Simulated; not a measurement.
# Run report: SnPH7O, molecular dynamics (part 1 of 5)

- system: SnPH7O
- method: RKS PBE/def2-SVP

It belongs to a series of runs on one base structure; here: dynamics from the highest image of the converged band. Figures and captions count atoms from 1; the log counts them from 0 in places.

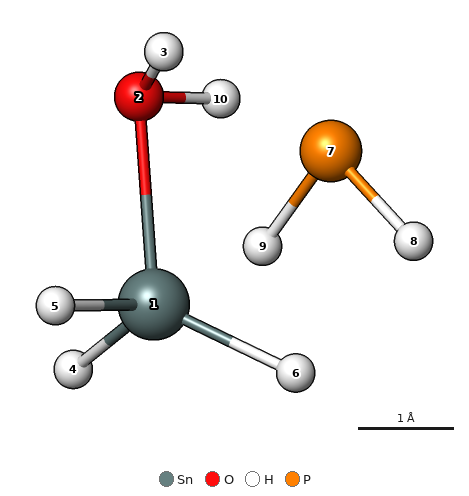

*The starting structure (ball-and-stick view, seen at an oblique angle; atoms are numbered from 1 in the order of the input). Sticks mark near contacts.*

Bond lengths as drawn: H–O 0.98 to 1.18 Å, H–P 1.44 Å, H–Sn 1.72 to 1.74 Å and O–Sn 2.19 Å.

**The input**
```yaml
crystal:
  periodic: [false, false, false]
  atoms:
    - { symbol: Sn, position_ang: [0.031693, -0.138266, -0.120752] }
    - { symbol: O, position_ang: [0.189665, -0.076503, 2.06619] }
    - { symbol: H, position_ang: [-0.665677, -0.083589, 2.551092] }
    - { symbol: H, position_ang: [1.548497, 0.274166, -0.814275] }
    - { symbol: H, position_ang: [-0.978342, 1.279031, -0.082046] }
    - { symbol: H, position_ang: [-0.889158, -1.392536, -0.864589] }
    - { symbol: P, position_ang: [1.525449, -2.622012, 1.406955] }
    - { symbol: H, position_ang: [0.633368, -3.224757, 0.452679] }
    - { symbol: H, position_ang: [2.43974, -2.140091, 0.405429] }
    - { symbol: H, position_ang: [0.684267, -1.142345, 2.009915] }
basis:
  gaussian: { orbitals: def2-SVP }
hamiltonian:
  xc: pbe
md:
  timestep: 0.5
  n_steps: 200
  ensemble: nve
  temperature: 300.0
  initial_velocities: maxwell_boltzmann
  seed: 2396
```

Hardware: 2 threads of Arm Neoverse V1, 24 GiB of memory available, shared host.

Launched with:
```bash
dft run input.yaml --threads 2 --pin off --max-ram 3072MiB --backend cpu --events-out ev --progress --plain --runs-dir out
```

**Output**
```
Engine: dft, aarch64-unknown-linux-gnu
Functional definition: PBE
  parameter kappa = 0.804
  parameter beta = 0.06672455060314922
  exchange = pbe_x(kappa = kappa, mu = beta*pi^2/3)
  correlation = pbe_c(beta = beta)
1047 factors; their error is unknown
mean field evaluation 1: about -17262.5367 eV, gradient 5.1e1 eV
mean field evaluation 2: about -17230.2172 eV, gradient 1.3e2 eV
mean field evaluation 4: about -17267.1507 eV, gradient 1.2e1 eV
mean field evaluation 8: about -17267.7392 eV, gradient 1.9e-1 eV
mean field evaluation 16: about -17267.7223 eV, gradient 5.4e-5 eV
mean field -17267.72232847 eV, -634.5770910887 hartree, gradient 5.4e-5 eV, S^2 0.000000; 0 other end points of the search recorded, 0 dependent functions left out
the calculation of the forces begins
reference -17267.72236893 eV, -634.5770925755 hartree; 26, 26 occupied and 67, 67 virtual orbitals, 1047 factors
md step     0: t =     0.00 fs  T =   300.0 K  F+E_penalty+E_count = -17267.72232847 eV  E_kin = 0.310224 eV  conserved = -17267.41210447 eV  (26 SCF iters)
these checks for a lower state are left out or cut short: starts, cluster_reference, orbital_swaps, neighbouring_geometries, increment
1047 factors; their error is unknown
mean field -17267.71663452 eV, -634.5768818397 hartree, gradient 1.6e-5 eV, S^2 0.000000; 0 other end points of the search recorded, 0 dependent functions left out
the calculation of the forces begins
reference -17267.71667496 eV, -634.5768833261 hartree; 26, 26 occupied and 67, 67 virtual orbitals, 1047 factors
md step     1: t =     0.50 fs  T =   294.6 K  F+E_penalty+E_count = -17267.71663452 eV  E_kin = 0.304621 eV  conserved = -17267.41201338 eV  (28 SCF iters)
[... from here on the SCF iterations and repeated set-up lines of each step are left out, up to the last step ...]
md step     2: t =     1.00 fs  T =   279.9 K  F+E_penalty+E_count = -17267.70113474 eV  E_kin = 0.289422 eV  conserved = -17267.41171312 eV  (28 SCF iters)
md step     3: t =     1.50 fs  T =   260.4 K  F+E_penalty+E_count = -17267.68054548 eV  E_kin = 0.269223 eV  conserved = -17267.41132263 eV  (27 SCF iters)
md step     4: t =     2.00 fs  T =   241.6 K  F+E_penalty+E_count = -17267.66089076 eV  E_kin = 0.249858 eV  conserved = -17267.41103285 eV  (27 SCF iters)
md step     5: t =     2.50 fs  T =   227.9 K  F+E_penalty+E_count = -17267.64662929 eV  E_kin = 0.235650 eV  conserved = -17267.41097937 eV  (28 SCF iters)
md step     6: t =     3.00 fs  T =   220.0 K  F+E_penalty+E_count = -17267.63864397 eV  E_kin = 0.227505 eV  conserved = -17267.41113868 eV  (28 SCF iters)
md step     7: t =     3.50 fs  T =   215.9 K  F+E_penalty+E_count = -17267.63457209 eV  E_kin = 0.223215 eV  conserved = -17267.41135756 eV  (28 SCF iters)
md step     8: t =     4.00 fs  T =   212.3 K  F+E_penalty+E_count = -17267.63106250 eV  E_kin = 0.219581 eV  conserved = -17267.41148178 eV  (27 SCF iters)
md step     9: t =     4.50 fs  T =   207.6 K  F+E_penalty+E_count = -17267.62611556 eV  E_kin = 0.214662 eV  conserved = -17267.41145390 eV  (28 SCF iters)
md step    10: t =     5.00 fs  T =   201.8 K  F+E_penalty+E_count = -17267.62003660 eV  E_kin = 0.208721 eV  conserved = -17267.41131585 eV  (28 SCF iters)
md step    11: t =     5.50 fs  T =   197.0 K  F+E_penalty+E_count = -17267.61488173 eV  E_kin = 0.203726 eV  conserved = -17267.41115545 eV  (28 SCF iters)
md step    12: t =     6.00 fs  T =   195.4 K  F+E_penalty+E_count = -17267.61314961 eV  E_kin = 0.202095 eV  conserved = -17267.41105431 eV  (28 SCF iters)
md step    13: t =     6.50 fs  T =   198.7 K  F+E_penalty+E_count = -17267.61650229 eV  E_kin = 0.205438 eV  conserved = -17267.41106465 eV  (28 SCF iters)
md step    14: t =     7.00 fs  T =   206.7 K  F+E_penalty+E_count = -17267.62492346 eV  E_kin = 0.213720 eV  conserved = -17267.41120394 eV  (27 SCF iters)
md step    15: t =     7.50 fs  T =   217.6 K  F+E_penalty+E_count = -17267.63642915 eV  E_kin = 0.224974 eV  conserved = -17267.41145558 eV  (27 SCF iters)
md step    16: t =     8.00 fs  T =   227.8 K  F+E_penalty+E_count = -17267.64734057 eV  E_kin = 0.235574 eV  conserved = -17267.41176640 eV  (27 SCF iters)
md step    17: t =     8.50 fs  T =   233.2 K  F+E_penalty+E_count = -17267.65314743 eV  E_kin = 0.241103 eV  conserved = -17267.41204422 eV  (27 SCF iters)
md step    18: t =     9.00 fs  T =   230.0 K  F+E_penalty+E_count = -17267.64996707 eV  E_kin = 0.237799 eV  conserved = -17267.41216815 eV  (28 SCF iters)
md step    19: t =     9.50 fs  T =   217.0 K  F+E_penalty+E_count = -17267.63639110 eV  E_kin = 0.224361 eV  conserved = -17267.41202960 eV  (28 SCF iters)
md step    20: t =    10.00 fs  T =   196.7 K  F+E_penalty+E_count = -17267.61505631 eV  E_kin = 0.203449 eV  conserved = -17267.41160724 eV  (27 SCF iters)
md step    21: t =    10.50 fs  T =   175.8 K  F+E_penalty+E_count = -17267.59282736 eV  E_kin = 0.181794 eV  conserved = -17267.41103358 eV  (28 SCF iters)
md step    22: t =    11.00 fs  T =   162.5 K  F+E_penalty+E_count = -17267.57866690 eV  E_kin = 0.168089 eV  conserved = -17267.41057747 eV  (28 SCF iters)
md step    23: t =    11.50 fs  T =   163.5 K  F+E_penalty+E_count = -17267.57956327 eV  E_kin = 0.169065 eV  conserved = -17267.41049807 eV  (27 SCF iters)
md step    24: t =    12.00 fs  T =   179.7 K  F+E_penalty+E_count = -17267.59669227 eV  E_kin = 0.185834 eV  conserved = -17267.41085864 eV  (27 SCF iters)
md step    25: t =    12.50 fs  T =   206.0 K  F+E_penalty+E_count = -17267.62448435 eV  E_kin = 0.213012 eV  conserved = -17267.41147238 eV  (28 SCF iters)
md step    26: t =    13.00 fs  T =   233.4 K  F+E_penalty+E_count = -17267.65338856 eV  E_kin = 0.241353 eV  conserved = -17267.41203517 eV  (28 SCF iters)
md step    27: t =    13.50 fs  T =   253.5 K  F+E_penalty+E_count = -17267.67442871 eV  E_kin = 0.262106 eV  conserved = -17267.41232320 eV  (27 SCF iters)
md step    28: t =    14.00 fs  T =   261.5 K  F+E_penalty+E_count = -17267.68269876 eV  E_kin = 0.270414 eV  conserved = -17267.41228463 eV  (28 SCF iters)
md step    29: t =    14.50 fs  T =   257.5 K  F+E_penalty+E_count = -17267.67832771 eV  E_kin = 0.266323 eV  conserved = -17267.41200489 eV  (28 SCF iters)
md step    30: t =    15.00 fs  T =   245.3 K  F+E_penalty+E_count = -17267.66531810 eV  E_kin = 0.253699 eV  conserved = -17267.41161903 eV  (28 SCF iters)
md step    31: t =    15.50 fs  T =   230.4 K  F+E_penalty+E_count = -17267.64950977 eV  E_kin = 0.238263 eV  conserved = -17267.41124718 eV  (28 SCF iters)
md step    32: t =    16.00 fs  T =   218.3 K  F+E_penalty+E_count = -17267.63667696 eV  E_kin = 0.225707 eV  conserved = -17267.41096963 eV  (28 SCF iters)
md step    33: t =    16.50 fs  T =   213.1 K  F+E_penalty+E_count = -17267.63119279 eV  E_kin = 0.220364 eV  conserved = -17267.41082912 eV  (28 SCF iters)
md step    34: t =    17.00 fs  T =   217.1 K  F+E_penalty+E_count = -17267.63528896 eV  E_kin = 0.224450 eV  conserved = -17267.41083929 eV  (26 SCF iters)
md step    35: t =    17.50 fs  T =   230.0 K  F+E_penalty+E_count = -17267.64881059 eV  E_kin = 0.237821 eV  conserved = -17267.41098957 eV  (28 SCF iters)
md step    36: t =    18.00 fs  T =   249.6 K  F+E_penalty+E_count = -17267.66939848 eV  E_kin = 0.258154 eV  conserved = -17267.41124447 eV  (27 SCF iters)
md step    37: t =    18.50 fs  T =   272.3 K  F+E_penalty+E_count = -17267.69309619 eV  E_kin = 0.281553 eV  conserved = -17267.41154319 eV  (27 SCF iters)
md step    38: t =    19.00 fs  T =   293.5 K  F+E_penalty+E_count = -17267.71536021 eV  E_kin = 0.303551 eV  conserved = -17267.41180892 eV  (27 SCF iters)
md step    39: t =    19.50 fs  T =   309.8 K  F+E_penalty+E_count = -17267.73228717 eV  E_kin = 0.320309 eV  conserved = -17267.41197782 eV  (28 SCF iters)
md step    40: t =    20.00 fs  T =   318.7 K  F+E_penalty+E_count = -17267.74161020 eV  E_kin = 0.329578 eV  conserved = -17267.41203207 eV  (27 SCF iters)
md step    41: t =    20.50 fs  T =   320.1 K  F+E_penalty+E_count = -17267.74297926 eV  E_kin = 0.330979 eV  conserved = -17267.41200005 eV  (27 SCF iters)
md step    42: t =    21.00 fs  T =   314.9 K  F+E_penalty+E_count = -17267.73755594 eV  E_kin = 0.325657 eV  conserved = -17267.41189935 eV  (27 SCF iters)
md step    43: t =    21.50 fs  T =   305.6 K  F+E_penalty+E_count = -17267.72772766 eV  E_kin = 0.316039 eV  conserved = -17267.41168821 eV  (28 SCF iters)
md step    44: t =    22.00 fs  T =   296.1 K  F+E_penalty+E_count = -17267.71753354 eV  E_kin = 0.306190 eV  conserved = -17267.41134339 eV  (28 SCF iters)
md step    45: t =    22.50 fs  T =   291.7 K  F+E_penalty+E_count = -17267.71269769 eV  E_kin = 0.301692 eV  conserved = -17267.41100610 eV  (28 SCF iters)
md step    46: t =    23.00 fs  T =   297.3 K  F+E_penalty+E_count = -17267.71838460 eV  E_kin = 0.307439 eV  conserved = -17267.41094525 eV  (28 SCF iters)
md step    47: t =    23.50 fs  T =   313.4 K  F+E_penalty+E_count = -17267.73537934 eV  E_kin = 0.324103 eV  conserved = -17267.41127683 eV  (28 SCF iters)
md step    48: t =    24.00 fs  T =   335.3 K  F+E_penalty+E_count = -17267.75854259 eV  E_kin = 0.346745 eV  conserved = -17267.41179763 eV  (28 SCF iters)
md step    49: t =    24.50 fs  T =   355.5 K  F+E_penalty+E_count = -17267.77976890 eV  E_kin = 0.367594 eV  conserved = -17267.41217521 eV  (28 SCF iters)
md step    50: t =    25.00 fs  T =   368.1 K  F+E_penalty+E_count = -17267.79286699 eV  E_kin = 0.380632 eV  conserved = -17267.41223522 eV  (28 SCF iters)
md step    51: t =    25.50 fs  T =   371.6 K  F+E_penalty+E_count = -17267.79631209 eV  E_kin = 0.384281 eV  conserved = -17267.41203070 eV  (28 SCF iters)
md step    52: t =    26.00 fs  T =   368.4 K  F+E_penalty+E_count = -17267.79268192 eV  E_kin = 0.380959 eV  conserved = -17267.41172315 eV  (28 SCF iters)
md step    53: t =    26.50 fs  T =   362.5 K  F+E_penalty+E_count = -17267.78634693 eV  E_kin = 0.374893 eV  conserved = -17267.41145345 eV  (27 SCF iters)
md step    54: t =    27.00 fs  T =   357.8 K  F+E_penalty+E_count = -17267.78131494 eV  E_kin = 0.370026 eV  conserved = -17267.41128905 eV  (28 SCF iters)
md step    55: t =    27.50 fs  T =   356.7 K  F+E_penalty+E_count = -17267.78011768 eV  E_kin = 0.368887 eV  conserved = -17267.41123052 eV  (28 SCF iters)
md step    56: t =    28.00 fs  T =   360.2 K  F+E_penalty+E_count = -17267.78371910 eV  E_kin = 0.372477 eV  conserved = -17267.41124231 eV  (28 SCF iters)
md step    57: t =    28.50 fs  T =   368.2 K  F+E_penalty+E_count = -17267.79199615 eV  E_kin = 0.380704 eV  conserved = -17267.41129207 eV  (28 SCF iters)
md step    58: t =    29.00 fs  T =   379.9 K  F+E_penalty+E_count = -17267.80420004 eV  E_kin = 0.392815 eV  conserved = -17267.41138513 eV  (28 SCF iters)
md step    59: t =    29.50 fs  T =   393.9 K  F+E_penalty+E_count = -17267.81888144 eV  E_kin = 0.407308 eV  conserved = -17267.41157348 eV  (28 SCF iters)
md step    60: t =    30.00 fs  T =   407.4 K  F+E_penalty+E_count = -17267.83319652 eV  E_kin = 0.421293 eV  conserved = -17267.41190371 eV  (28 SCF iters)
md step    61: t =    30.50 fs  T =   415.9 K  F+E_penalty+E_count = -17267.84239570 eV  E_kin = 0.430086 eV  conserved = -17267.41230984 eV  (28 SCF iters)
md step    62: t =    31.00 fs  T =   414.4 K  F+E_penalty+E_count = -17267.84103182 eV  E_kin = 0.428492 eV  conserved = -17267.41253997 eV  (28 SCF iters)
md step    63: t =    31.50 fs  T =   400.8 K  F+E_penalty+E_count = -17267.82675885 eV  E_kin = 0.414487 eV  conserved = -17267.41227186 eV  (28 SCF iters)
md step    64: t =    32.00 fs  T =   380.4 K  F+E_penalty+E_count = -17267.80479337 eV  E_kin = 0.393339 eV  conserved = -17267.41145460 eV  (28 SCF iters)
md step    65: t =    32.50 fs  T =   365.1 K  F+E_penalty+E_count = -17267.78811745 eV  E_kin = 0.377548 eV  conserved = -17267.41056974 eV  (27 SCF iters)
md step    66: t =    33.00 fs  T =   367.3 K  F+E_penalty+E_count = -17267.79011642 eV  E_kin = 0.379785 eV  conserved = -17267.41033155 eV  (28 SCF iters)
md step    67: t =    33.50 fs  T =   390.0 K  F+E_penalty+E_count = -17267.81429119 eV  E_kin = 0.403332 eV  conserved = -17267.41095920 eV  (28 SCF iters)
md step    68: t =    34.00 fs  T =   424.7 K  F+E_penalty+E_count = -17267.85113414 eV  E_kin = 0.439192 eV  conserved = -17267.41194235 eV  (28 SCF iters)
md step    69: t =    34.50 fs  T =   457.2 K  F+E_penalty+E_count = -17267.88538410 eV  E_kin = 0.472769 eV  conserved = -17267.41261543 eV  (28 SCF iters)
md step    70: t =    35.00 fs  T =   476.9 K  F+E_penalty+E_count = -17267.90587612 eV  E_kin = 0.493154 eV  conserved = -17267.41272229 eV  (28 SCF iters)
md step    71: t =    35.50 fs  T =   481.0 K  F+E_penalty+E_count = -17267.90984365 eV  E_kin = 0.497430 eV  conserved = -17267.41241335 eV  (28 SCF iters)
md step    72: t =    36.00 fs  T =   473.1 K  F+E_penalty+E_count = -17267.90116723 eV  E_kin = 0.489214 eV  conserved = -17267.41195330 eV  (28 SCF iters)
md step    73: t =    36.50 fs  T =   459.4 K  F+E_penalty+E_count = -17267.88655089 eV  E_kin = 0.475030 eV  conserved = -17267.41152108 eV  (28 SCF iters)
md step    74: t =    37.00 fs  T =   446.3 K  F+E_penalty+E_count = -17267.87268152 eV  E_kin = 0.461501 eV  conserved = -17267.41118090 eV  (28 SCF iters)
md step    75: t =    37.50 fs  T =   439.1 K  F+E_penalty+E_count = -17267.86502074 eV  E_kin = 0.454081 eV  conserved = -17267.41093953 eV  (27 SCF iters)
md step    76: t =    38.00 fs  T =   441.6 K  F+E_penalty+E_count = -17267.86748979 eV  E_kin = 0.456675 eV  conserved = -17267.41081490 eV  (28 SCF iters)
md step    77: t =    38.50 fs  T =   455.7 K  F+E_penalty+E_count = -17267.88206032 eV  E_kin = 0.471188 eV  conserved = -17267.41087192 eV  (28 SCF iters)
md step    78: t =    39.00 fs  T =   480.2 K  F+E_penalty+E_count = -17267.90775231 eV  E_kin = 0.496555 eV  conserved = -17267.41119688 eV  (27 SCF iters)
md step    79: t =    39.50 fs  T =   510.3 K  F+E_penalty+E_count = -17267.93946769 eV  E_kin = 0.527662 eV  conserved = -17267.41180610 eV  (27 SCF iters)
md step    80: t =    40.00 fs  T =   537.2 K  F+E_penalty+E_count = -17267.96802200 eV  E_kin = 0.555487 eV  conserved = -17267.41253548 eV  (27 SCF iters)
md step    81: t =    40.50 fs  T =   551.2 K  F+E_penalty+E_count = -17267.98293799 eV  E_kin = 0.569935 eV  conserved = -17267.41300330 eV  (28 SCF iters)
md step    82: t =    41.00 fs  T =   546.9 K  F+E_penalty+E_count = -17267.97831701 eV  E_kin = 0.565549 eV  conserved = -17267.41276810 eV  (28 SCF iters)
md step    83: t =    41.50 fs  T =   529.4 K  F+E_penalty+E_count = -17267.95912681 eV  E_kin = 0.547397 eV  conserved = -17267.41172977 eV  (28 SCF iters)
md step    84: t =    42.00 fs  T =   514.0 K  F+E_penalty+E_count = -17267.94197168 eV  E_kin = 0.531483 eV  conserved = -17267.41048858 eV  (28 SCF iters)
md step    85: t =    42.50 fs  T =   518.1 K  F+E_penalty+E_count = -17267.94573894 eV  E_kin = 0.535705 eV  conserved = -17267.41003354 eV  (28 SCF iters)
md step    86: t =    43.00 fs  T =   547.8 K  F+E_penalty+E_count = -17267.97724054 eV  E_kin = 0.566483 eV  conserved = -17267.41075799 eV  (28 SCF iters)
md step    87: t =    43.50 fs  T =   593.3 K  F+E_penalty+E_count = -17268.02558659 eV  E_kin = 0.613558 eV  conserved = -17267.41202839 eV  (28 SCF iters)
md step    88: t =    44.00 fs  T =   636.5 K  F+E_penalty+E_count = -17268.07115094 eV  E_kin = 0.658223 eV  conserved = -17267.41292767 eV  (28 SCF iters)
md step    89: t =    44.50 fs  T =   663.4 K  F+E_penalty+E_count = -17268.09910039 eV  E_kin = 0.686028 eV  conserved = -17267.41307276 eV  (28 SCF iters)
md step    90: t =    45.00 fs  T =   670.3 K  F+E_penalty+E_count = -17268.10578357 eV  E_kin = 0.693147 eV  conserved = -17267.41263694 eV  (28 SCF iters)
md step    91: t =    45.50 fs  T =   662.3 K  F+E_penalty+E_count = -17268.09682942 eV  E_kin = 0.684867 eV  conserved = -17267.41196247 eV  (28 SCF iters)
md step    92: t =    46.00 fs  T =   648.8 K  F+E_penalty+E_count = -17268.08217419 eV  E_kin = 0.670867 eV  conserved = -17267.41130680 eV  (28 SCF iters)
md step    93: t =    46.50 fs  T =   639.3 K  F+E_penalty+E_count = -17268.07193317 eV  E_kin = 0.661122 eV  conserved = -17267.41081136 eV  (27 SCF iters)
md step    94: t =    47.00 fs  T =   641.5 K  F+E_penalty+E_count = -17268.07391346 eV  E_kin = 0.663357 eV  conserved = -17267.41055696 eV  (28 SCF iters)
md step    95: t =    47.50 fs  T =   659.1 K  F+E_penalty+E_count = -17268.09213195 eV  E_kin = 0.681529 eV  conserved = -17267.41060315 eV  (28 SCF iters)
md step    96: t =    48.00 fs  T =   691.3 K  F+E_penalty+E_count = -17268.12581064 eV  E_kin = 0.714827 eV  conserved = -17267.41098316 eV  (28 SCF iters)
md step    97: t =    48.50 fs  T =   732.3 K  F+E_penalty+E_count = -17268.16893534 eV  E_kin = 0.757269 eV  conserved = -17267.41166629 eV  (28 SCF iters)
md step    98: t =    49.00 fs  T =   772.1 K  F+E_penalty+E_count = -17268.21093650 eV  E_kin = 0.798429 eV  conserved = -17267.41250747 eV  (28 SCF iters)
md step    99: t =    49.50 fs  T =   798.8 K  F+E_penalty+E_count = -17268.23922004 eV  E_kin = 0.826014 eV  conserved = -17267.41320581 eV  (28 SCF iters)
md step   100: t =    50.00 fs  T =   803.3 K  F+E_penalty+E_count = -17268.24403398 eV  E_kin = 0.830699 eV  conserved = -17267.41333496 eV  (28 SCF iters)
md step   101: t =    50.50 fs  T =   785.5 K  F+E_penalty+E_count = -17268.22488156 eV  E_kin = 0.812306 eV  conserved = -17267.41257537 eV  (27 SCF iters)
md step   102: t =    51.00 fs  T =   757.7 K  F+E_penalty+E_count = -17268.19472209 eV  E_kin = 0.783572 eV  conserved = -17267.41115052 eV  (27 SCF iters)
md step   103: t =    51.50 fs  T =   740.6 K  F+E_penalty+E_count = -17268.17581438 eV  E_kin = 0.765822 eV  conserved = -17267.40999250 eV  (28 SCF iters)
md step   104: t =    52.00 fs  T =   750.1 K  F+E_penalty+E_count = -17268.18570372 eV  E_kin = 0.775673 eV  conserved = -17267.41003029 eV  (27 SCF iters)
md step   105: t =    52.50 fs  T =   785.9 K  F+E_penalty+E_count = -17268.22389211 eV  E_kin = 0.812708 eV  conserved = -17267.41118382 eV  (28 SCF iters)
md step   106: t =    53.00 fs  T =   832.1 K  F+E_penalty+E_count = -17268.27292656 eV  E_kin = 0.860447 eV  conserved = -17267.41247956 eV  (28 SCF iters)
md step   107: t =    53.50 fs  T =   869.6 K  F+E_penalty+E_count = -17268.31238770 eV  E_kin = 0.899288 eV  conserved = -17267.41310010 eV  (26 SCF iters)
md step   108: t =    54.00 fs  T =   888.2 K  F+E_penalty+E_count = -17268.33136745 eV  E_kin = 0.918435 eV  conserved = -17267.41293229 eV  (26 SCF iters)
md step   109: t =    54.50 fs  T =   888.5 K  F+E_penalty+E_count = -17268.33103120 eV  E_kin = 0.918729 eV  conserved = -17267.41230263 eV  (28 SCF iters)
md step   110: t =    55.00 fs  T =   878.7 K  F+E_penalty+E_count = -17268.32022849 eV  E_kin = 0.908655 eV  conserved = -17267.41157371 eV  (28 SCF iters)
md step   111: t =    55.50 fs  T =   869.3 K  F+E_penalty+E_count = -17268.30995609 eV  E_kin = 0.898976 eV  conserved = -17267.41098012 eV  (28 SCF iters)
```

Cost: the PBE/def2-SVP dynamics run behind this (10 atoms in its input) took 4.9 min on 2 threads of Arm Neoverse V1. The machine was shared, so the time is rough. The program was a development build.
